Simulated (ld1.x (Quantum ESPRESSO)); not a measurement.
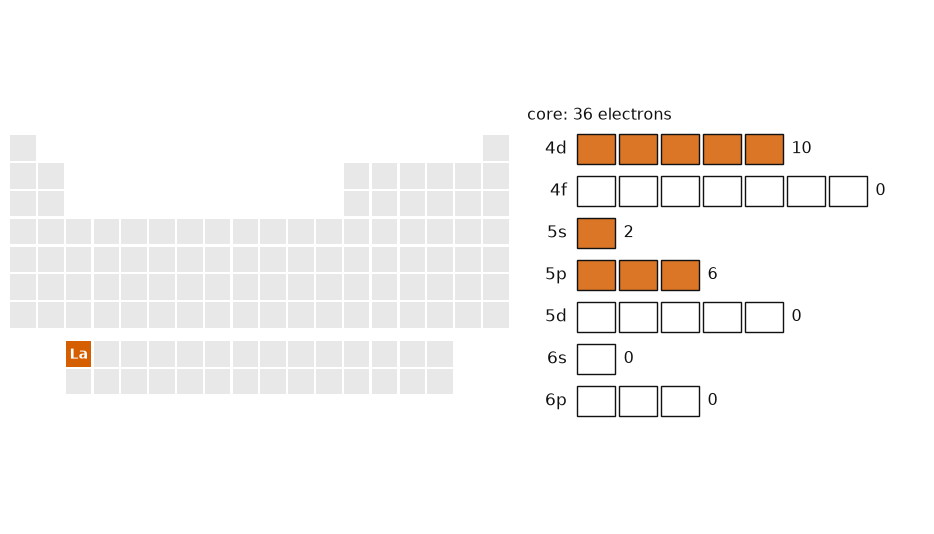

*Left, the place of lanthanum in the periodic table; right, the valence shells of the reference configuration: a box for each of the 2l + 1 orbitals, shaded by the share of the shell that is filled, with the electron count at the right. The shells are those of the unaltered input.*

Pseudopotential generation for La

System: lanthanum (La, Z = 57), core [Kr], reference valence 4d10 4f0 5s2 5p6 5d0 6s0 6p0 (an ion of charge +3), valence charge 21. (This line and the method describe the unaltered input from which the odd one was made.)
Method: PAW potential, PBE, scalar-relativistic, made with ld1.x (Quantum ESPRESSO) 7.5.

### Input file
```
 &input
   title='La', zed=57., rel=1, dft='PBE', iswitch=3,
   config='[Xe] 4f0 5d0 6s0 6p0',
   nld=4, rlderiv=3.15, eminld=-11.0, emaxld=5.0, deld=0.04
 /
 &inputp
   pseudotype=3, lpaw=.true., tm=.true., lloc=-1, rcloc=0.95,
   nlcc=.false.,
   which_augfun='BESSEL', rmatch_augfun=0.80,
   file_pseudopw='La.UPF', file_wfcaegen='ae.wfc', file_wfcncgen='nc.wfc', file_beta='beta', file_chi='chi', file_wfcusgen='us.wfc'
 /
8
5S  1  0   2.00   0.00  2.35  2.65  0.0
6S  2  0   0.00   0.00  2.35  2.65  0.0
5P  2  1   6.00   0.00  2.20  2.90  0.0
6P  3  1   0.00   0.00  2.20  2.90  0.0
4D  3  2  10.00   0.00  1.00  1.40  0.0
5D  4  2   0.00   0.00  1.00  1.40  0.0
4F  4  3   0.00   0.00  0.90  1.00  0.0
6F  4  3   0.00   0.55  0.90  1.00  0.0
 &test
   configts(1)='4d10 4f0 5s2 5p6 5d0 6s0 6p0'
 /
```

Hardware: 1 CPU thread, shared host.

Command:
```bash
ld1.x < La.in > La.out
```

### Log
```
     Program LD1 v.7.5

 %%%%%%%%%%%%%%%%%%%%%%%%%%%%%%%%%%%%%%%%%%%%%%%%%%%%%%%%%%%%%%%%%%%%%%%%%%%%%%
     Error in routine ld1_setup (8):
     no all electron for this ps
 %%%%%%%%%%%%%%%%%%%%%%%%%%%%%%%%%%%%%%%%%%%%%%%%%%%%%%%%%%%%%%%%%%%%%%%%%%%%%%

     stopping ...
```

### What the run reported

```tsv
quantity	value
outcome	refused by the program
```

### Diagnosis

One thing in this input was made wrong on purpose: label 4F replaced by a shell that config does not hold. The generator stopped with the message “ld1_setup: no all electron for this ps”.

Cost: the run behind this lasted 0.01 s of wall time on one thread (processor not recorded).
